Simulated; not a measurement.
# Electrostatic potential of 2H-TiBr₂ under Ga₂S₂

2H-TiBr₂ under Ga₂S₂ between vacuum on both sides (PBE-D3(BJ), 18 × 18 k-points in the plane). The curve is the electrostatic potential energy of an electron, averaged over planes parallel to the surface; zero is the valence edge.

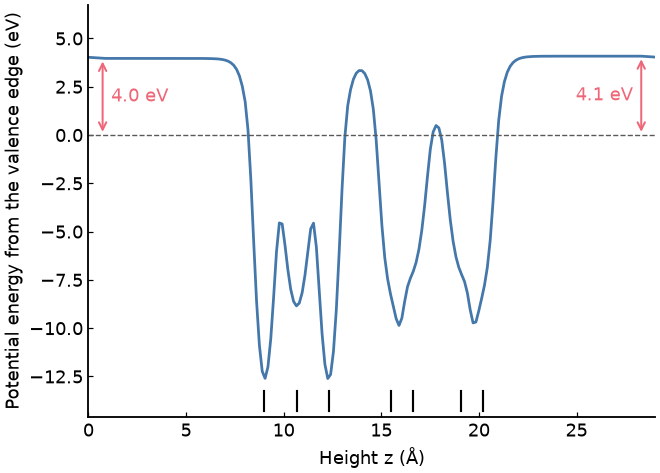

Away from the layers the potential is flat, and its height above the valence edge is the ionisation energy: 4.1 eV on the upper face and 4.0 eV on the lower one. The difference of 0.1 eV is the step that the slab's dipole makes between its two sides. The ticks at the foot mark the seven atomic layers, 11.2 Å from the first to the last. Near the atoms the curve depends on how their cores are smoothed; only its flat parts count here. PBE puts the valence edge too high as a rule, so measured ionisation energies tend to be larger. Both sheets share one cell in the plane, so at least one of them is strained.

Unless a measurement is named, the values are calculated.

The run (SCF, bands and DOS, PBE-D3(BJ), TiGa2S2Br2, 7 atoms, k-mesh 18×18×1, cutoff 420 eV) took 32 s on 4 threads of Arm Neoverse V2, shared host.
